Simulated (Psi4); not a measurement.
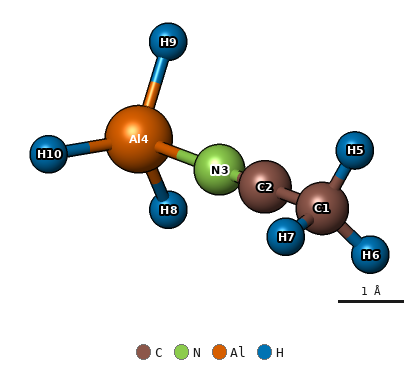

Fig. 1: The input geometry (ball-and-stick view, seen at a tilt; atoms are numbered from 1 in the order of the input). Sticks mark near contacts. Bond lengths as drawn: Al–H 1.60 Å, Al–N 2.02 Å, C–C 1.44 Å, C–H 1.09 Å and C–N 1.14 Å.

## Property calculation of C$_{2}$H$_{6}$AlN

The run: property calculation of C$_{2}$H$_{6}$AlN, SMILES CC#[N+][AlH3-]. Method and program: PBE/aug-cc-pVDZ, RKS (Psi4 1.11).

The geometry comes from this level: PBE0-D4/def2-TZVP.

### Log
```
Psi4 1.11 release

   => Loading Basis Set <=

    Name: AUG-CC-PVDZ
    Role: ORBITAL
    Keyword: BASIS

         ---------------------------------------------------------
                                   SCF
                              RKS Reference
                        1 Threads,   1525 MiB Core
         ---------------------------------------------------------

  ==> Geometry <==

    Molecular point group: c1
    Full point group: C1

    Geometry (in Bohr), charge = 0, multiplicity = 1:

       Center              X                  Y                   Z               Mass
    ------------   -----------------  -----------------  -----------------  -----------------
         C           -2.318405235319     3.567079740628    -2.800437779012    12.000000000000
         C           -1.080634625319     1.656944580628    -1.303396749012    12.000000000000
         N           -0.098354985319     0.142896010628    -0.115892849012    14.003074004430
         AL           1.648318874681    -2.530310569372     1.989073080988    26.981538530000
         H           -3.262134465319     4.916722140628    -1.559643609012     1.007825032230
         H           -3.714723875319     2.684199700628    -4.034617919012     1.007825032230
         H           -0.923031465319     4.558619040628    -3.950147159012     1.007825032230
         H            0.587237654681    -5.003584119372     0.610895820988     1.007825032230
         H            0.498231554681    -1.840182589372     4.699129310988     1.007825032230
         H            4.523915114681    -1.761192039372     1.456737230988     1.007825032230

  Running in c1 symmetry.

  Rotational constants: A =      1.57019  B =      0.06664  C =      0.06664 [cm^-1]
  Rotational constants: A =  47073.08944  B =   1997.95666  C =   1997.95173 [MHz]
  Nuclear repulsion =  131.584283595478723

  Charge       = 0
  Multiplicity = 1
  Electrons    = 38
  Nalpha       = 19
  Nbeta        = 19

  ==> Algorithm <==

  SCF Algorithm Type is PK.
  DIIS enabled.
  MOM disabled.
  Fractional occupation disabled.
  Guess Type is SAD.
  Energy threshold   = 1.00e-06
  Density threshold  = 1.00e-06
  Integral threshold = 1.00e-12

  ==> Primary Basis <==

  Basis Set: AUG-CC-PVDZ
    Blend: AUG-CC-PVDZ
    Number of shells: 68
    Number of basis functions: 150
    Number of Cartesian functions: 158
    Spherical Harmonics?: true
    Max angular momentum: 2

  ==> DFT Potential <==

   => LibXC <=

    Version 7.1.2

   => Composite Functional: PBE <=

    PBE GGA Exchange-Correlation Functional

    Deriv               =              1
    GGA                 =           TRUE
    Meta                =          FALSE

    Exchange Hybrid     =          FALSE
    MP2 Hybrid          =          FALSE

   => Exchange Functionals <=

    1.0000     XC_GGA_X_PBE

   => Correlation Functionals <=

    1.0000     XC_GGA_C_PBE

   => LibXC Density Thresholds  <==

    XC_GGA_C_PBE:  1.00E-12
    XC_GGA_X_PBE:  1.00E-15

   => Molecular Quadrature <=

    Radial Scheme          =       TREUTLER
    Pruning Scheme         =           NONE
    Nuclear Scheme         =       TREUTLER

    Blocking Scheme        =         OCTREE
    BS radius alpha        =              1
    Pruning alpha          =              1
    Radial Points          =             99
    Spherical Points       =            590
    Total Points           =         559512
    Total Blocks           =           3993
    Max Points             =            256
    Max Functions          =            150
    Weights Tolerance      =       1.00E-15

  ==> Integral Setup <==

  Using integral reordering PK algorithm.
  Sizing the integral batches needed.
  Building batch lookup table.
   Calculation information:
      Number of atoms:                  10
      Number of AO shells:              68
      Number of primitives:            170
      Number of atomic orbitals:       158
      Number of basis functions:       150

      Integral cutoff                 1.00e-12
      Number of threads:                 1

	Batch   1 pq = [       0,   11325] index = [             0,64133475] size =     64133475
  Task number: 3
  Buffer size: 30375000
  Buffer per thread: 2
  We computed 2837179 shell quartets total.
  Whereas there are 2753031 unique shell quartets.
     3.06 percent of shell quartets recomputed by reordering.

  ==> DiskJK: Disk-Based J/K Matrices <==

    J tasked:                  Yes
    K tasked:                   No
    wK tasked:                  No
    Memory [MiB]:             1029
    Schwarz Cutoff:          1E-12

  Cached 5.0% of DFT collocation blocks in 0.102 [GiB].

  Minimum eigenvalue in the overlap matrix is 1.1542615186E-05.
  Reciprocal condition number of the overlap matrix is 1.1315810294E-06.
    Using symmetric orthogonalization.

  ==> Pre-Iterations <==

  SCF Guess: Superposition of Atomic Densities via on-the-fly atomic UHF (no occupation information).

   -------------------------
    Irrep   Nso     Nmo
   -------------------------
     A        150     150
   -------------------------
    Total     150     150
   -------------------------

  ==> Iterations <==

                        Total Energy        Delta E     RMS |[F,P]|

   @RKS iter SAD:  -375.83722750911136   -3.75837e+02   0.00000e+00
   @RKS iter   1:  -376.24635951965286   -4.09132e-01   5.94767e-03 ADIIS/DIIS
   @RKS iter   2:  -375.66434538385619    5.82014e-01   8.84318e-03 ADIIS/DIIS
   @RKS iter   3:  -376.48229868427950   -8.17953e-01   4.16982e-03 ADIIS/DIIS
   @RKS iter   4:  -376.66377469888960   -1.81476e-01   6.09120e-04 ADIIS/DIIS
   @RKS iter   5:  -376.66827720090805   -4.50250e-03   1.75322e-04 ADIIS/DIIS
   @RKS iter   6:  -376.66885141861547   -5.74218e-04   2.92762e-05 DIIS
   @RKS iter   7:  -376.66886331547636   -1.18969e-05   1.21213e-05 DIIS
   @RKS iter   8:  -376.66886529842918   -1.98295e-06   1.86230e-06 DIIS
   @RKS iter   9:  -376.66886535019421   -5.17650e-08   2.34887e-07 DIIS
  Energy and wave function converged.

  ==> Post-Iterations <==

   Electrons on quadrature grid:
      Ntotal   =   37.9999897197 ; deviation = -1.028e-05

    Orbital Energies [Eh]
    ---------------------

    Doubly Occupied:

       1A    -55.350508     2A    -14.065550     3A    -10.005306
       4A     -9.986067     5A     -3.885420     6A     -2.492824
       7A     -2.486263     8A     -2.486261     9A     -0.903701
      10A     -0.758519    11A     -0.519396    12A     -0.462886
      13A     -0.462868    14A     -0.456950    15A     -0.363012
      16A     -0.363008    17A     -0.300626    18A     -0.219556
      19A     -0.219549

    Virtual:

      20A     -0.067337    21A     -0.067332    22A     -0.049095
      23A     -0.001023    24A      0.000549    25A      0.000560
      26A      0.013960    27A      0.025569    28A      0.025575
      29A      0.031945    30A      0.053107    31A      0.053112
      32A      0.053238    33A      0.066435    34A      0.066444
      35A      0.066846    36A      0.072370    37A      0.072376
      38A      0.081343    39A      0.086782    40A      0.086790
      41A      0.105802    42A      0.106572    43A      0.106598
      44A      0.132558    45A      0.157549    46A      0.158278
      47A      0.158313    48A      0.176675    49A      0.199639
      50A      0.207502    51A      0.207722    52A      0.209961
      53A      0.224634    54A      0.224963    55A      0.235862
      56A      0.262559    57A      0.262653    58A      0.271409
      59A      0.271485    60A      0.296070    61A      0.305494
      62A      0.305652    63A      0.309384    64A      0.325185
      65A      0.325397    66A      0.341454    67A      0.341655
      68A      0.342493    69A      0.353623    70A      0.382731
      71A      0.414363    72A      0.414441    73A      0.423515
      74A      0.423620    75A      0.437664    76A      0.466189
      77A      0.468933    78A      0.469139    79A      0.480774
      80A      0.517154    81A      0.521343    82A      0.521407
      83A      0.567329    84A      0.567408    85A      0.582383
      86A      0.588473    87A      0.588693    88A      0.601439
      89A      0.601636    90A      0.653482    91A      0.676200
      92A      0.676339    93A      0.704167    94A      0.704184
      95A      0.718184    96A      0.759770    97A      0.800586
      98A      0.824883    99A      0.825017   100A      0.863817
     101A      0.863844   102A      0.879949   103A      0.880279
     104A      0.885095   105A      0.996533   106A      1.042252
     107A      1.065748   108A      1.066432   109A      1.146677
     110A      1.147273   111A      1.233857   112A      1.320223
     113A      1.320398   114A      1.364007   115A      1.402612
     116A      1.402738   117A      1.459854   118A      1.459961
     119A      1.488639   120A      1.579847   121A      1.621809
     122A      1.622027   123A      1.701042   124A      1.701192
     125A      1.721517   126A      1.730634   127A      1.730924
     128A      1.747826   129A      1.825325   130A      1.825475
     131A      1.845084   132A      1.904564   133A      1.904629
     134A      1.952611   135A      2.020543   136A      2.020975
     137A      2.105382   138A      2.197682   139A      2.197808
     140A      2.247676   141A      2.248180   142A      2.278841
     143A      2.288146   144A      2.460098   145A      2.488702
     146A      2.488743   147A      2.656907   148A      2.657094
     149A      3.164738   150A      3.463347

    Final Occupation by Irrep:
              A
    DOCC [    19 ]
    NA   [    19 ]
    NB   [    19 ]

  @RKS Final Energy:  -376.66886535019421

   => Energetics <=

    Nuclear Repulsion Energy =            131.5842835954787233
    One-Electron Energy =                -777.6897777770402627
    Two-Electron Energy =                 307.6665815264712478
    DFT Exchange-Correlation Energy =     -38.2299526951039326
    Empirical Dispersion Energy =           0.0000000000000000
    VV10 Nonlocal Energy =                  0.0000000000000000
    Total Energy =                       -376.6688653501942099

Computation Completed

Properties will be evaluated at   0.000000,   0.000000,   0.000000 [a0]

Properties computed using the SCF density matrix

 Multipole Moments:

 ------------------------------------------------------------------------------------
     Multipole            Electronic (a.u.)      Nuclear  (a.u.)        Total (a.u.)
 ------------------------------------------------------------------------------------

 L = 1.  Multiply by 2.5417464519 to convert [e a0] to [Debye]
 Dipole X            :          0.5092598           -1.9450842           -1.4358244
 Dipole Y            :         -0.7984879            3.0049627            2.2064748
 Dipole Z            :          0.6205376           -2.3539534           -1.7334158
 Magnitude           :                                                    3.1519602

 ------------------------------------------------------------------------------------

	total time  =         64 seconds =       1.07 minutes

Properties will be evaluated at   0.000000,   0.000000,   0.000000 [a0]

Properties computed using the PBE density matrix

 Multipole Moments:

 ------------------------------------------------------------------------------------
     Multipole            Electronic (a.u.)      Nuclear  (a.u.)        Total (a.u.)
 ------------------------------------------------------------------------------------

 L = 1.  Multiply by 2.5417464519 to convert [e a0] to [Debye]
 Dipole X            :          0.5092598           -1.9450842           -1.4358244
 Dipole Y            :         -0.7984879            3.0049627            2.2064748
 Dipole Z            :          0.6205376           -2.3539534           -1.7334158
 Magnitude           :                                                    3.1519602

 L = 2.  Multiply by 1.3450342976 to convert [e a0^2] to [Debye ang]
 Quadrupole XX       :       -146.7594328          120.9963491          -25.7630837
 Quadrupole XY       :        154.4820708         -156.7216042           -2.2395334
 Quadrupole XZ       :       -121.3605181          123.1197291            1.7592110
 Quadrupole YY       :       -283.6540033          259.8762203          -23.7777830
 Quadrupole YZ       :        186.5092869         -189.2136041           -2.7043172
 Quadrupole ZZ       :       -192.7622498          167.6665253          -25.0957244
 Traceless XX        :         60.9657959          -61.8500158           -0.8842200
 Traceless YY        :        -75.9287747           77.0298554            1.1010807
 Traceless ZZ        :         14.9629788          -15.1798396           -0.2168607

 ------------------------------------------------------------------------------------
  Mulliken Charges: (a.u.)
   Center  Symbol    Alpha    Beta     Spin     Total
       1     C     2.65531  2.65531  0.00000  0.68938
       2     C     3.20899  3.20899  0.00000 -0.41798
       3     N     3.41379  3.41379  0.00000  0.17242
       4    AL     6.73399  6.73399  0.00000 -0.46797
       5     H     0.54173  0.54173  0.00000 -0.08346
       6     H     0.54171  0.54171  0.00000 -0.08341
       7     H     0.54165  0.54165  0.00000 -0.08331
       8     H     0.45419  0.45419  0.00000  0.09162
       9     H     0.45429  0.45429  0.00000  0.09143
      10     H     0.45436  0.45436  0.00000  0.09129

   Total alpha = 19.00000, Total beta = 19.00000, Total charge =  0.00000

  Lowdin Charges: (a.u.)
   Center  Symbol    Alpha    Beta     Spin     Total
       1     C     2.90766  2.90766  0.00000  0.18469
       2     C     3.05578  3.05578  0.00000 -0.11156
       3     N     3.48639  3.48639  0.00000  0.02722
       4    AL     6.30761  6.30761  0.00000  0.38479
       5     H     0.49289  0.49289  0.00000  0.01423
       6     H     0.49286  0.49286  0.00000  0.01427
       7     H     0.49287  0.49287  0.00000  0.01426
       8     H     0.58801  0.58801  0.00000 -0.17602
       9     H     0.58798  0.58798  0.00000 -0.17596
      10     H     0.58796  0.58796  0.00000 -0.17592

  Total alpha = 19.00000, Total beta = 19.00000, Total charge =  0.00000

    Psi4 run time: 0:01:04.46
```

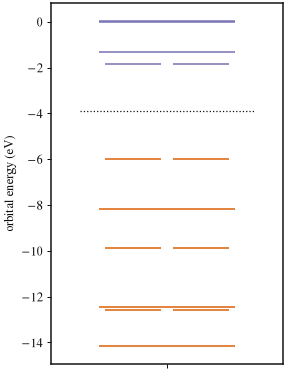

Fig. 2: Orbital energies near the frontier; the dotted line parts filled from empty levels, and levels within 0.02 eV of each other stand side by side. Highest filled −5.97 eV, lowest empty −1.83 eV, 4.14 eV apart.

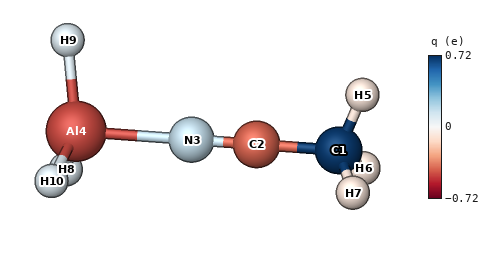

Fig. 3: Mulliken charges, as the colour of each atom (ball-and-stick view, seen at a tilt; atoms are numbered from 1 in the order of the input; Mulliken charges depend strongly on the basis). By element: C −0.42 to +0.69, N +0.17, Al −0.47 and H −0.08 to +0.09 e.

This output came from the following input.

### The input (calc.dat)
```
memory 1600 MB

molecule system {
  0 1
  C     -1.88878126     2.91830405    -2.29904080
  C     -0.65101065     1.00816889    -0.80199977
  N      0.33126899    -0.50587968     0.38550413
  Al     2.07794285    -3.17908626     2.49047006
  H     -2.83251049     4.26794645    -1.05824663
  H     -3.28509990     2.03542401    -3.53322094
  H     -0.49340749     3.90984335    -3.44875018
  H      1.01686163    -5.65235981     1.11229280
  H      0.92785553    -2.48895828     5.20052629
  H      4.95353909    -2.40996773     1.95813421
  units bohr
  symmetry c1
}

set puream true
set scf_type pk
set dft_radial_points 99
set dft_spherical_points 590

E, wfn = energy("pbe/aug-cc-pVDZ", return_wfn=True)
oeprop(wfn, "DIPOLE", "QUADRUPOLE", "MULLIKEN_CHARGES", "LOWDIN_CHARGES", title="PBE")
```

Command:
```bash
psi4 -n 1 calc.dat calc.out
```

### Key numbers

- outcome: converged
- total energy: −376.668865 hartree
- basis functions: 150
- HOMO: −5.97 eV
- LUMO: −1.83 eV
- dipole moment: 8.01 D
- hardware: 1 thread of Intel Xeon @ 2.60GHz (Ice Lake), 24 GiB of memory available, shared host
- wall time: 66 s
- peak memory: 1.3 GiB
